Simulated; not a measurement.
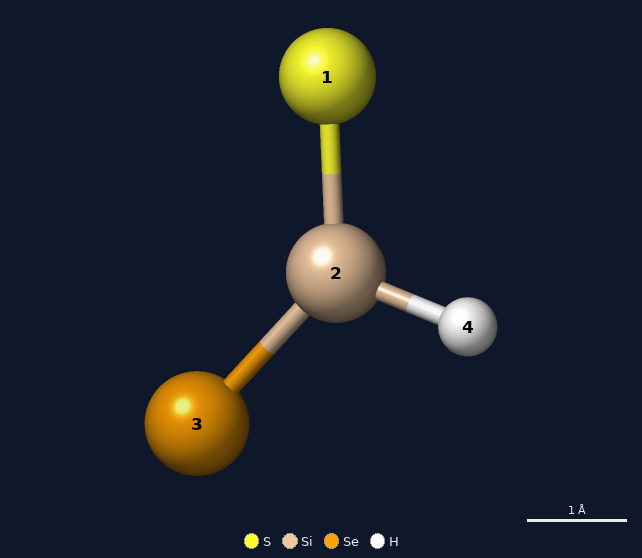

Orthographic view with a scale bar. Charge −1, singlet. Computed geometry: PBE0-D4/def2-TZVPD optimisation. No frequency run is at hand to confirm it as a minimum.

Write Cartesian coordinates in Å in the frame of the picture: x to the right, y up, z towards the viewer, origin at the mean of the atomic positions.

```xyz
4
HSSeSi
S   -0.05   2.01   0.04
Si   0.04   0.02   0.01
Se  -1.37  -1.51  -0.48
H    1.38  -0.53   0.42
```

Run time: the PBE0-D4/def2-TZVPD run behind this (4 atoms in its input) took 19 s on 2 threads of Arm Neoverse V2. The host was shared, and the program was a development build.
